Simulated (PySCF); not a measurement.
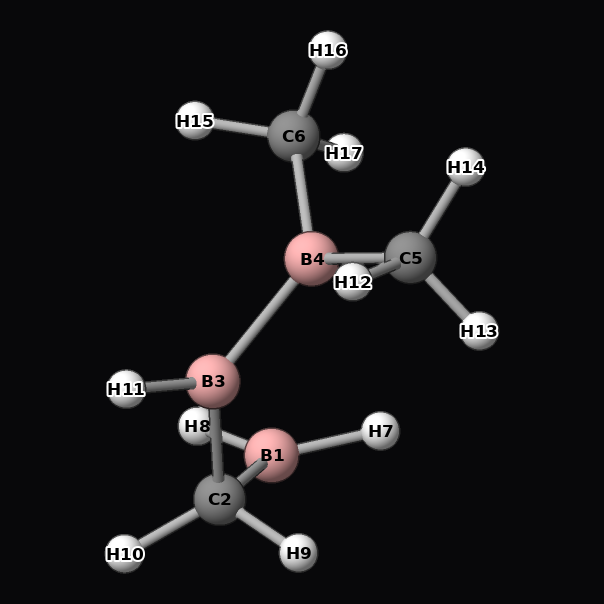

The questions are on isotropic NMR shieldings of the C atoms. Geometry: a frame of a GFN2-xTB molecular-dynamics simulation, not a minimum. Method: GIAO PBE0/pcSseg-1 NMR shielding, non-relativistic, gas phase (PySCF 2.14.0).

List the isotropic NMR shieldings of the C atoms.

```
atom  σ (ppm)
  C2    125.0
  C5    169.6
  C6    178.8
```

Timing: the PBE0/pcSseg-1 NMR shielding run behind this (17 atoms in its input) took 50 s (wall time) on one thread (processor not recorded).
